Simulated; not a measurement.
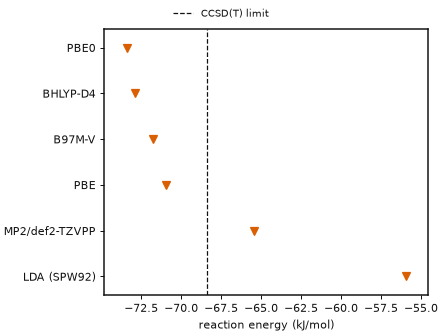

Electronic reaction energy of C₂H₈N₂ (CC(N)N) + H₂ ([H][H]) → C₂H₇N (CCN) + NH₃ (N) (SMILES in brackets) at several levels (functionals in def2-TZVPP unless a basis is named), isolated molecules at PBE0-D4 triple-zeta geometries, minima by their frequencies, no zero-point or thermal terms. The line is frozen-core CCSD(T) at the basis limit (MP2 extrapolated from triple and quadruple zeta, plus CCSD(T) less MP2 in a smaller set). No dispersion term is added to PBE0 and PBE. The distance of MP2/def2-TZVPP to the limit includes basis error.

What range do the values span, the line included?

From −73.4 kJ/mol (PBE0) to −55.9 kJ/mol (LDA (SPW92)).

Give the values.

```tsv
level	kJ/mol	less CCSD(T) limit
PBE0	−73.4	−5.0
BHLYP-D4	−72.9	−4.5
B97M-V	−71.8	−3.4
PBE	−71.0	−2.6
MP2/def2-TZVPP	−65.4	2.9
LDA (SPW92)	−55.9	12.4
CCSD(T) limit	−68.4	0.0
```
